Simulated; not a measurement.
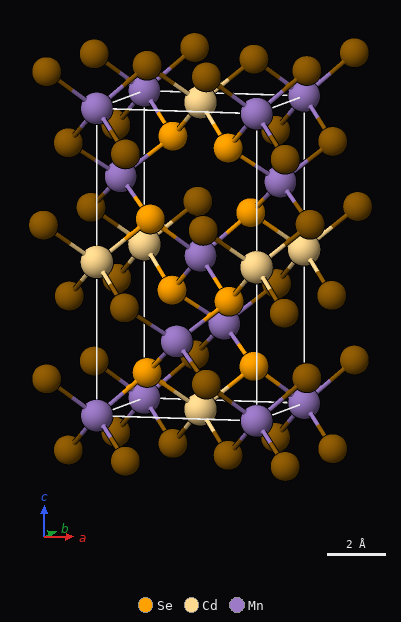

Fig. 1: The structure as given in the input (ball-and-stick view of the cell 2 times as large as that of the calculation, set on its symmetry axes, seen slightly off an axis; neighbours outside the cell are drawn fainter). Near neighbours in the crystal (not all of them lie inside the picture): Se has 1 Cd at 2.50 Å and 2 Mn at 2.44 to 2.45 Å; Cd has 4 Se at 2.50 Å; Mn has 4 Se at 2.44 to 2.45 Å.

## Run report: Mn2CdSe4, band-structure calculation

- system: Mn2CdSe4 (I-4, 7 atoms in the cell)
- method: DFT with PBE, PAW plane waves, no spin polarisation

The structure is a generated one, with these elements put on the sites of a known structure type; it need not be a known phase. It belongs to a series of runs on one base structure; here: semilocal partner. Figures and captions count atoms from 1; the log counts them from 0 in places.

Output
```
Warning: checkpoint.read: basis.xc_grid differs: saved 1, current 2 (points along each axis for each point of the dense box; where the key is left out runs that use forces, runs that use the stress, dielectric runs by a finite field, finite-displacement phonons, runs of phonons.displacement_patterns under a GGA or a meta-GGA, phonons by method: dfpt, dielectric runs by the response, runs on support functions, runs on PAW files under a meta-GGA or a hybrid on one, runs at kind: all_electron or under a hybrid on a GGA, runs under a text's formulas of a gradient, and runs on PAW files that evaluate rPW86 or Becke's exchange or LYP's correlation can take a finer level, which can go by the root key accuracy; a number is taken as typed: the saved number, typed, holds this deck to the state's level, where the deck is accepted there); the SCF iterates at this deck's level from the saved density; a trajectory continued from that state goes on on another energy surface; basis.xc_grid: 1, typed and accepted, keeps it on the saved one
Engine: dft, aarch64-unknown-linux-gnu
Pseudopotentials: kind: paw
Pseudopotential: Se, paw, valence charge 16, recommended cutoff 420 eV (normal), Se.paw
Pseudopotential: Cd, paw, valence charge 20, recommended cutoff 420 eV (normal), Cd.paw
Pseudopotential: Mn, paw, valence charge 15, recommended cutoff 420 eV (normal), Mn.paw
Functional definition: PBE
  parameter kappa = 0.804
  parameter beta = 0.06672455060314922
  exchange = pbe_x(kappa = kappa, mu = beta*pi^2/3)
  correlation = pbe_c(beta = beta)
Crystal: 7 atoms, lattice volume = 178.388 Å³
Basis set: ecut = 420 eV, 3529 PW (Γ), exchange–correlation on 80×80×90 points (8 copies of the dense FFT grid, shifted against one another)
Bands: 69, of which v1, the nominal top of the filled ones, is band 57 counted from 1 (56 counted from 0)
Symmetry: 4 space group operations
Space group: I-4 (ITA 82), of the structure as read, at distance tolerance 1.7e-3 Å
k-points: 52 of 343 (time reversal used)
Non-local potential: Se, projectors of the file, l = 0: 2, l = 1: 2, l = 2: 3, l = 3: 1
Non-local potential: Cd, projectors of the file, l = 0: 3, l = 1: 2, l = 2: 2, l = 3: 1
Non-local potential: Mn, projectors of the file, l = 0: 3, l = 1: 2, l = 2: 3, l = 3: 1
PAW form: soft (Blöchl's): semilocal exchange-correlation on the pseudo side does not see the compensation charge
PAW one-centre angular grid: Se, 590 points (default); XC on 64 Gauss nodes
PAW one-centre angular grid: Cd, 590 points (default); XC on 64 Gauss nodes
PAW one-centre angular grid: Mn, 590 points (default); XC on 64 Gauss nodes
Initial density: read from a saved state, or passed on in memory by an earlier SCF of this step, an earlier step, the calling program or the single point that the run made first
Initial wavefunctions: pseudopotential atomic-orbital guess
Functional: x = pbe(κ = 0.804, μ = 0.2195149727645171), c = pbe(β = 0.06672455060314922)
iter 1 solved again at ethr=1.68e-5 eV; its pass at ethr=3.10e-3 eV (dr2=1.92e-2 eV) is discarded
SCF iter   1: F=—  HF=-37927.921845 eV  |F-HF|=—  |Δ(HF+E_count)|=         —  Δρ=3.46e-3  dr2=1.91e-2  ethr=1.68e-5  ⟨swp⟩=2.1  Hψ=19188  notcnv=0
preconditioner: auto → LDOS  [metal: Δε(μ)=0.003 eV  Ē_g=8.308 eV  σ=0.082 eV  W_gap=0.01  n_scr=60 (ndim 8)  ℏωp=19.7 eV  f_vac=0.125  D(μ)=9.73/eV (n_scr^D=96)  β→1.0]
SCF iter   2: F=—  HF=-37927.944365 eV  |F-HF|=—  |Δ(HF+E_count)|=   2.25e-2  Δρ=1.61e-3  dr2=2.99e-3  ethr=1.67e-5  ⟨swp⟩=2.0  Hψ=5013  notcnv=0
SCF iter   3: F=—  HF=-37927.944280 eV  |F-HF|=—  |Δ(HF+E_count)|=   8.52e-5  Δρ=1.27e-3  dr2=1.90e-3  ethr=2.62e-6  ⟨swp⟩=2.0  Hψ=6203  notcnv=0
SCF iter   4: F=—  HF=-37927.944176 eV  |F-HF|=—  |Δ(HF+E_count)|=   1.05e-4  Δρ=4.01e-4  dr2=2.23e-4  ethr=1.66e-6  ⟨swp⟩=1.0  Hψ=3588  notcnv=0
SCF iter   5: F=—  HF=-37927.944180 eV  |F-HF|=—  |Δ(HF+E_count)|=   3.91e-6  Δρ=8.50e-5  dr2=9.95e-6  ethr=1.96e-7  ⟨swp⟩=1.0  Hψ=3588  notcnv=0
SCF iter   6: F=—  HF=-37927.944245 eV  |F-HF|=—  |Δ(HF+E_count)|=   6.52e-5  Δρ=1.30e-5  dr2=2.89e-7  ethr=8.73e-9  ⟨swp⟩=1.1  Hψ=3591  notcnv=0
SCF iter   7: F=-37927.944245 eV  HF=-37927.944245 eV  |F-HF|=6.50e-8  |Δ(HF+E_count)|=   9.11e-8  Δρ=6.45e-6  dr2=7.47e-8  ethr=8.77e-11  ⟨swp⟩=7.0  Hψ=22296  notcnv=0
SCF 1 converged in 7 iterations: F = -37927.944245 eV  dr2 = 7.47e-8
  greatest PAW one-centre occupation: 1.000 electrons in one spin orbital (limit 2), on the Cd atom at site 4 (counted from 0), in its partial waves of l = 0
NSCF: frozen V_eff on 61 k-points
SCF converged after 7 iterations
Free energy (F): -37927.944245 eV
Harris-Foulkes:  -37927.944245 eV  (|F-HF|=6.50e-8)
Internal energy: -37927.727760 eV  (E = F + TS)
E sigma→0 (E₀):  -37927.836002 eV
Entropy (-TS):   -0.216485 eV (-30.926 meV/atom)
Fermi energy:    7.769510 eV
--- Per-component energies (eV) ---
  E_band       = -2765.744055
  E_kinetic    = 1583.154259
  E_local      = -19447.435434  (includes V_loc(G=0)·N_el)
  E_nonlocal   = -1860.279479
  E_hartree    = 9062.414404
  E_xc         = -815.450060
  E_vxc        = -898.014681  (∫ρ·V_xc dr)
  E_paw        = -14331.607126  (= ΣΔE_a)
  E_vpaw       = -268.001811  (= ΣTr[D̂ρ^β])
  E_aug_tail   = -0.002278  (compensation charges beyond the density's cutoff)
  E_ewald      = -12118.522045
  E_smearing   = -0.216485  (= −TS)
  E_closure    = -0.000000  (closes the sum)
  Σ components = -37927.944245   (vs F -37927.944245, Δ=0.00e0)
--- Forces (eV/Å), atoms counted from 1 ---
  atom   1  Se    -2.17503769    -0.68835950     0.75546040
  atom   2  Se    -0.68835950     2.17503769    -0.75546040
  atom   3  Se     2.17503769     0.68835950     0.75546040
  atom   4  Se     0.68835950    -2.17503769    -0.75546040
  atom   5  Cd    -0.00000000     0.00000000     0.00000000
  atom   6  Mn     0.00000000     0.00000000    -0.00000000
  atom   7  Mn    -0.00000000     0.00000000     0.00000000
  max |Σ_I F_I| component: 2.22e-16 eV/Å
--- Stress (GPa, compression-positive) ---
       -4.052775      -0.000002      -0.000000
        0.000002      -4.052775      -0.000000
       -0.000000      -0.000000      -2.650162
  P = ⅓ Tr σ = -3.5852 GPa (-35.852 kbar)
--- Band table (eV; the first three rows and the last of 52) ---
  k-point 0: bands = ["-94.9136", "-71.2990", "-71.2830", "-55.9913", "-55.9786", "-55.9786", "-40.1240", "-40.0939", "-40.0939", "-40.0767", "-40.0767", "-40.0726", "-39.9266", "-39.9225", "-39.9210", "-39.9188", "-39.9188", "-39.9127", "-39.9126", "-39.9126", "-39.9068", "-39.9024", "-39.9024", "-39.8982", "-39.8928", "-39.8892", "-39.8868", "-39.8826", "-39.8826", "-39.8719", "-39.8670", "-39.8670", "-5.8136", "-4.9989", "-4.9989", "-4.9193", "-0.9321", "-0.9302", "-0.8858", "-0.8858", "-0.8811", "2.8107", "3.6750", "3.8897", "4.5090", "4.6140", "4.7588", "4.7588", "5.1632", "5.1632", "5.6208", "5.6208", "5.7059", "7.0806", "7.3032", "7.5255", "7.6000", "7.6000", "7.8235", "7.9321", "9.3619", "9.3619", "9.5204", "10.0439", "11.4518", "12.6245", "13.9304", "13.9304", "14.8378"]
  k-point 1: bands = ["-94.9136", "-71.2990", "-71.2830", "-55.9913", "-55.9786", "-55.9786", "-40.1239", "-40.0935", "-40.0935", "-40.0771", "-40.0771", "-40.0728", "-39.9265", "-39.9230", "-39.9205", "-39.9189", "-39.9189", "-39.9127", "-39.9124", "-39.9124", "-39.9068", "-39.9024", "-39.9024", "-39.8987", "-39.8920", "-39.8892", "-39.8863", "-39.8823", "-39.8823", "-39.8726", "-39.8674", "-39.8674", "-5.7716", "-4.9995", "-4.9995", "-4.9653", "-0.9518", "-0.9269", "-0.8923", "-0.8923", "-0.8868", "2.6948", "3.6276", "4.0953", "4.2876", "4.7812", "4.7812", "4.9348", "5.1743", "5.1743", "5.6620", "5.6635", "5.6635", "7.0733", "7.3119", "7.5573", "7.6523", "7.6523", "7.7728", "7.9770", "9.1943", "9.2361", "9.2361", "10.5756", "11.5733", "12.6873", "13.3183", "13.3183", "14.2169"]
  k-point 2: bands = ["-94.9136", "-71.2990", "-71.2830", "-55.9913", "-55.9786", "-55.9786", "-40.1236", "-40.0927", "-40.0927", "-40.0781", "-40.0781", "-40.0734", "-39.9264", "-39.9236", "-39.9196", "-39.9191", "-39.9191", "-39.9129", "-39.9121", "-39.9121", "-39.9068", "-39.9024", "-39.9024", "-39.8994", "-39.8909", "-39.8892", "-39.8846", "-39.8815", "-39.8815", "-39.8747", "-39.8682", "-39.8682", "-5.6525", "-5.0936", "-5.0007", "-5.0007", "-0.9853", "-0.9283", "-0.9066", "-0.9066", "-0.9010", "2.5057", "3.6461", "3.9876", "4.5212", "4.8277", "4.8277", "5.1898", "5.1898", "5.1942", "5.7108", "5.7862", "5.7862", "7.0902", "7.2999", "7.5609", "7.6375", "7.8015", "7.8015", "8.1611", "8.8935", "8.9206", "8.9206", "11.3037", "11.9290", "12.4333", "12.4333", "12.8137", "13.4699"]
  k-point 51: bands = ["-94.9136", "-71.2990", "-71.2830", "-55.9913", "-55.9786", "-55.9786", "-40.1242", "-40.0899", "-40.0892", "-40.0857", "-40.0812", "-40.0680", "-39.9257", "-39.9238", "-39.9217", "-39.9203", "-39.9152", "-39.9148", "-39.9142", "-39.9096", "-39.9062", "-39.9039", "-39.9020", "-39.8993", "-39.8905", "-39.8899", "-39.8871", "-39.8818", "-39.8769", "-39.8731", "-39.8700", "-39.8689", "-5.3150", "-5.1780", "-5.1573", "-5.0935", "-0.9612", "-0.9288", "-0.9059", "-0.8962", "-0.8836", "2.4890", "3.2328", "3.4718", "4.2093", "4.5741", "4.7764", "5.1092", "5.2535", "5.5401", "5.6877", "5.8936", "6.1245", "7.3175", "7.3415", "7.6657", "7.7869", "8.0956", "8.2643", "8.5579", "8.7504", "8.8113", "8.9227", "11.2021", "12.5493", "12.6186", "13.6136", "14.0757", "14.5055"]
--- Löwdin populations: 7 sites ---
  site symbol       q [e]
     0     Se     16.4728
     1     Se     16.4728
     2     Se     16.4728
     3     Se     16.4728
     4     Cd     18.7214
     5     Mn     14.4156
     6     Mn     14.4116
  spilling = 0.004914 (of n_electrons = 114.000000)
--- Bader charges: 7 sites ---
  site symbol  charge [e]  shift [e]
     0     Se     -0.5770     0.0019
     1     Se     -0.5771     0.0019
     2     Se     -0.5770     0.0019
     3     Se     -0.5770     0.0019
     4     Cd      0.6700     0.0045
     5     Mn      0.8166     0.0015
     6     Mn      0.8215     0.0015
  estimated error of the sums over rays = 5.1e-4 e
```

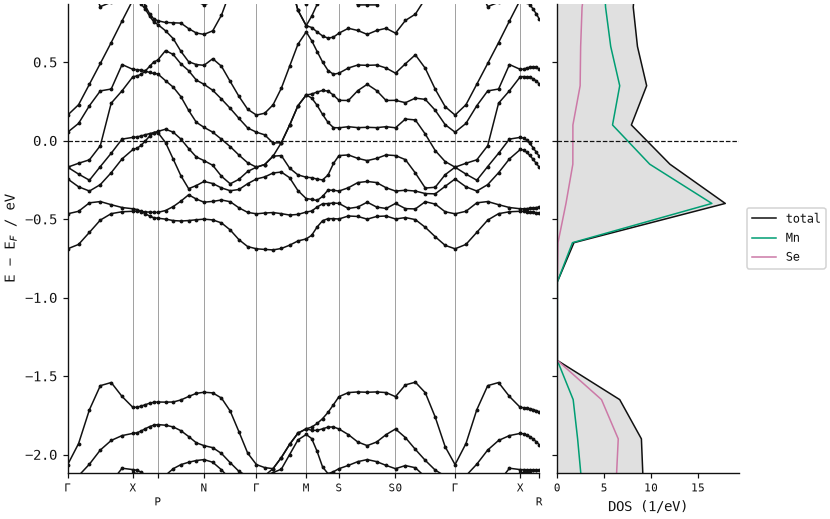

Fig. 2: Band structure along Γ–X–P–N–Γ–M–S–S0–Γ–X–R and density of states (projected on Löwdin-orthogonalised atomic shells), with energies from the Fermi level. Bands cross the Fermi level: a metal at this level of theory.

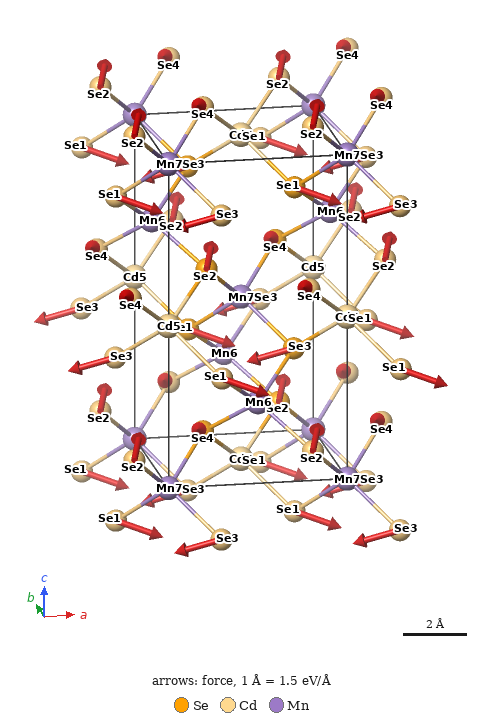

Fig. 3: Forces on the atoms as red arrows (ball-and-stick view of the cell 2 times as large as that of the calculation, set on its symmetry axes, seen slightly off an axis; neighbours outside the cell are drawn fainter; atoms are numbered from 1 in the order of the input). The largest act on all 4 Se atoms (2.40 eV/Å). The geometry is not a stationary point of this energy.

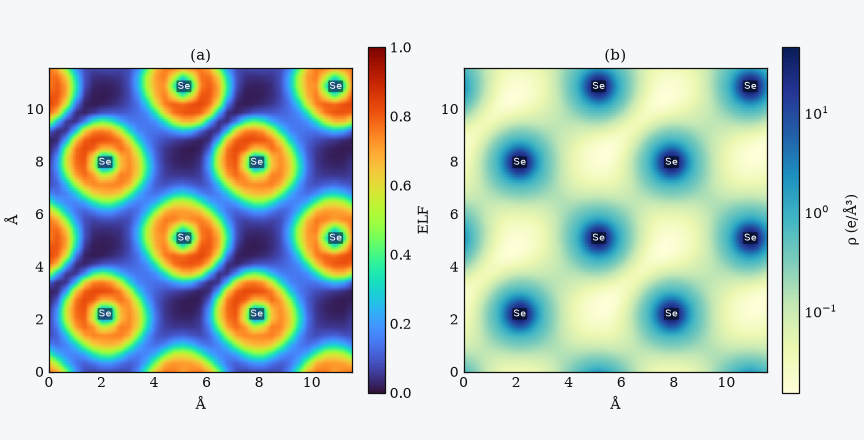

Fig. 4: (a) electron localisation function; (b) valence pseudo-density on the plane of lattice vectors 1 and 2 of the input at fractional height 0.740 along vector 3, 2 × 2 cells, interpolated from points about 0.3 Å apart. The plane passes within 0.2 Å of Se sites. The density in this plane falls to 0.015 e/Å³ at its lowest. The fields are smooth PAW fields, not the true ones close to the nuclei.

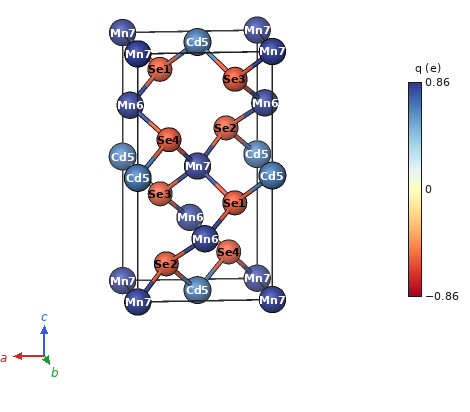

Fig. 5: Bader charges, as the colour of each atom (ball-and-stick view of the cell 2 times as large as that of the calculation, set on its symmetry axes, seen at an oblique angle; atoms are numbered from 1 in the order of the input). By element: Se −0.58, Cd +0.67 and Mn +0.82 e.

The run was set up as follows.

Input file
```yaml
crystal:
  lattice:
    - [0.0, 5.77255, 0.0]
    - [5.77255, 0.0, 0.0]
    - [2.886275, 2.886275, -5.353407]
  atoms:
    - { symbol: Se, position: [0.37, 0.38, 0.74] }
    - { symbol: Se, position: [0.62, 0.11, 0.26] }
    - { symbol: Se, position: [0.89, 0.88, 0.74] }
    - { symbol: Se, position: [0.12, 0.63, 0.26] }
    - { symbol: Cd, position: [0.5, 0.5, 0.0] }
    - { symbol: Mn, position: [0.75, 0.25, 0.5] }
    - { symbol: Mn, position: [0.0, 0.0, 0.0] }
  symmetry: { tolerance: 0.0003 }
kpoints:
  mp_grid: { grid: [7, 7, 7], shift: [0, 0, 0] }
  band_path:
    path:
      - [0.0, 0.0, 0.0]
      - [0.5, -0.5, 0.0]
      - [0.5, -0.5, 0.25]
      - [0.0, -0.5, 0.0]
      - [0.0, 0.0, 0.0]
      - [0.0, 0.0, 0.5]
      - [0.0, -0.35466009, 0.32266996]
      - [0.0, -0.64533991, -0.32266996]
      - [0.0, 0.0, 0.0]
      - [0.5, -0.5, 0.0]
      - [0.35466009, -0.64533991, -0.14533991]
    npoints: 6
magnetization:
  spin_polarized: false
scf:
  occupations: { method: fermi_dirac, width: 0.0817 }
  lower_state_search: "off"
  max_iter: 200
hamiltonian:
  pseudopotentials: { kind: paw }
  xc: pbe
basis:
  ecutwfc: 420
  fft_grid_basis: typed
output:
  forces: true
  stress: true
  eigenvalues: true
  bader: true
  populations: true
  elf: true
  write_potential: true
  volumetric_format: npy
  dos:
    e_range: [-12, 8]
    de: 0.05
    projected: { site_lists: { Cd: [Cd], Mn: [Mn], Se: [Se] } }
checkpoint:
  read: saved_state
```

Results in brief

```csv
quantity,value
outcome,converged
space group (tolerance 0.01 Å),I-4 (82)
electrons treated,114
free energy,−37927.9442 eV
Fermi energy,7.770 eV
pressure,−3.59 GPa
electronic character,metal
largest force (length of the vector),2.403 eV/Å
hardware,"1 thread of an Arm (aarch64) CPU, shared host"
wall time,3.3 min
peak memory,0.85 GiB
```

The run has no spin polarisation, so a magnetic state may lie lower.
